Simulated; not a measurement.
# ClGaH3NO: what the fields show

Input file:

```
crystal:
  periodic: [false, false, false]
  atoms:
    - {symbol: Cl, position_ang: [-2.095563, -2.854694, 1.411558]}
    - {symbol: Ga, position_ang: [-0.532684, -1.477598, 0.852070]}
    - {symbol: N, position_ang: [-1.055386, 0.390383, 1.538290]}
    - {symbol: O, position_ang: [-1.178420, 0.104414, 0.114895]}
    - {symbol: H, position_ang: [0.962141, -1.845841, 0.836250]}
    - {symbol: H, position_ang: [-1.986054, 0.602281, 1.911176]}
    - {symbol: H, position_ang: [-0.456991, 1.212546, 1.658470]}
basis:
  gaussian:
    orbitals: def2-TZVPD
hamiltonian:
  xc: {name: PBE0}
output: {forces: true, orbitals: {seedname: orbitals}}
```

Run with:

```sh
dft run input.yaml --threads 2 --pin off --max-ram 4350MiB --events-out events.jsonl --progress --plain --runs-dir runs
```

Geometry: r2SCAN-D4/def2-SVP.

All numbers below come from an electronic-structure code, isolated molecule in a Gaussian basis; Kohn-Sham density functional theory, functional PBE0.

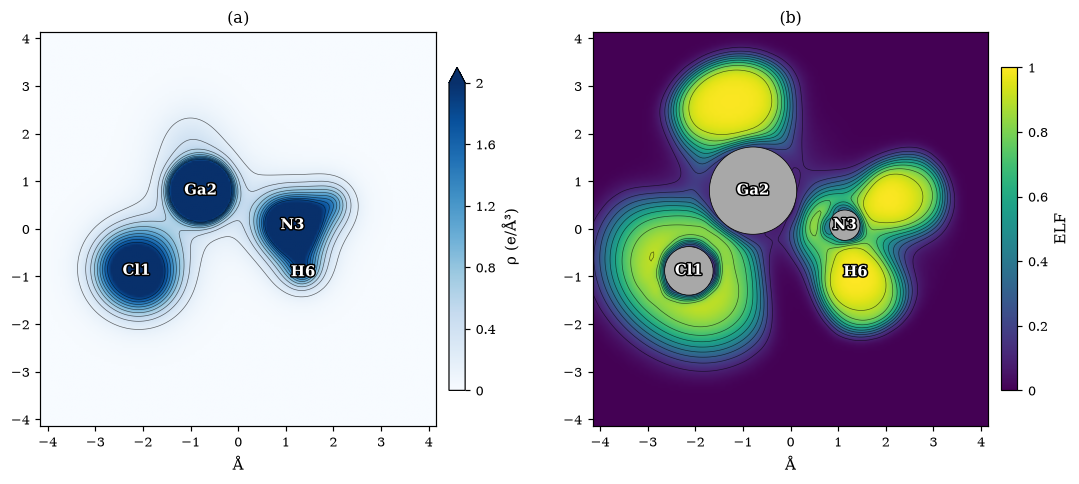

Figure 1. (a) electron density; (b) electron localisation function on the plane of atoms Cl1, Ga2 and N3. Grey discs cover the atomic cores in the ELF map.

> Interpret the plot.

- Atoms in the plane: Cl, Ga, N and H.
- Ga–N (2.06 Å): the density is about 0.51 e/Å³ at the midpoint; the ELF peaks at about 0.85 in the valence shell of N, 0.6 Å from its nucleus, and is about 0.20 at the midpoint.
- Ga–Cl (2.16 Å): ρ is about 0.71 e/Å³ halfway; the ELF peaks at about 0.85 in the valence shell of Cl, 0.8 Å from its nucleus, and is about 0.60 at the midpoint.
- N–H (1.02 Å): ρ is about 2.9 e/Å³ halfway; the ELF climbs to about 1 towards the hydrogen, as it does in any bond to H (an ordinary covalent bond to hydrogen).
- The ELF also peaks beside Cl1, away from the bonds: lone-pair regions.

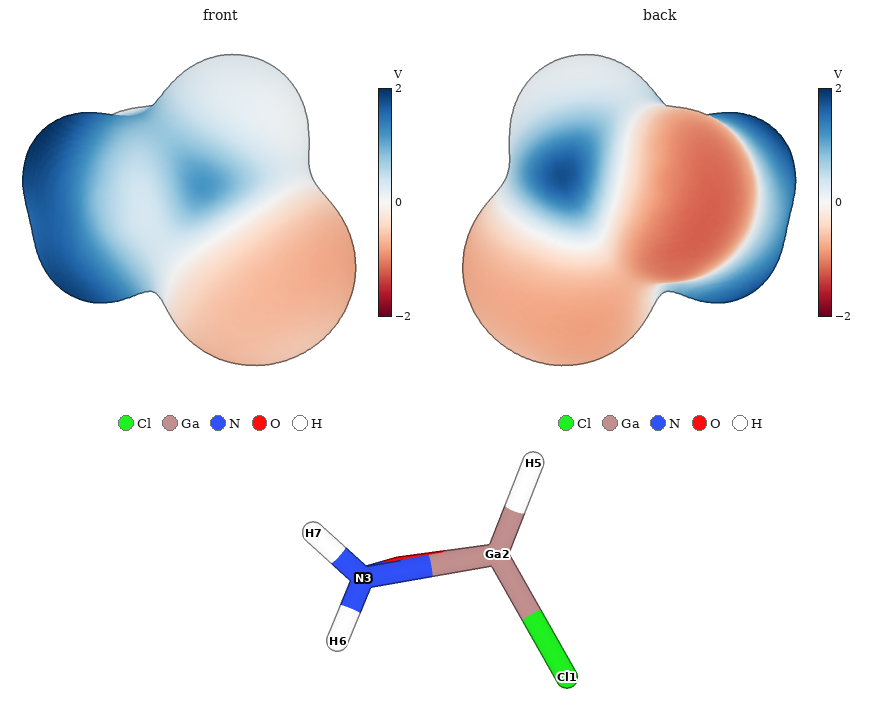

Figure 2. The electrostatic potential painted on the density surface at 0.001 e/bohr³, seen from the front and from behind; red is negative and blue positive. The bare structure is drawn below in the same view.

> Where is the surface potential most negative and most positive?

The most negative region (about −1.2 V) lies over O4, the most positive (about +2.0 V) over H7. O4 is a likely acceptor of a hydrogen bond.

> How polar is the molecule by this calculation?

Its dipole moment is 3.24 D.

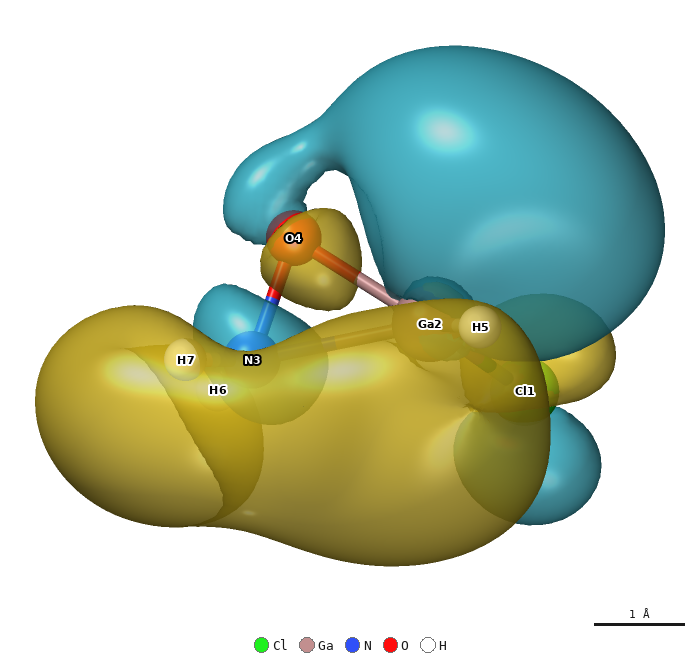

Figure 3. The LUMO at ±0.06 Å⁻³ᐟ² (yellow and cyan are the two phases), seen from one side.

> What is the character of this orbital?

By Hirshfeld shares it lies mainly on Ga2 (about 55 %), H7 (about 10 %), Cl1 (about 10 %), H5 (about 5 %), O4 (about 5 %) and N3 (about 5 %). Its energy is −0.61 eV.

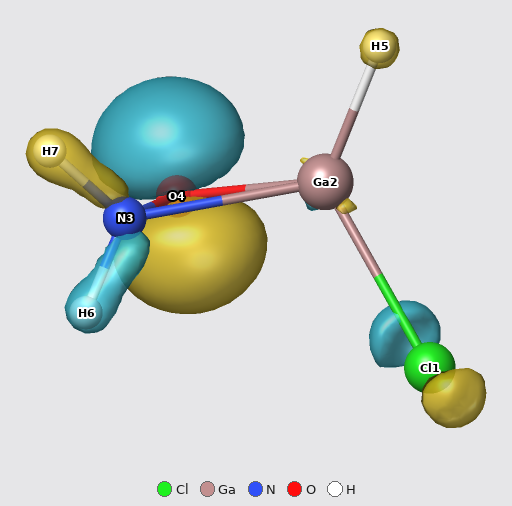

Figure 4. The HOMO−1 at ±0.2 Å⁻³ᐟ² (yellow and cyan are the two phases), seen across its widest extent.

> Describe this orbital and give its energy.

It lies mainly on O4 (about 70 %), Cl1 (about 10 %), Ga2 (about 5 %) and N3 (about 5 %); largely a lone pair of O4. Its energy is −8.35 eV.

Run time: the run behind this (7 atoms in its input) needed 5.7 s of wall time on 2 threads of Intel Xeon Platinum 8488C (Sapphire Rapids). The host was shared with other jobs. The program was a development build.
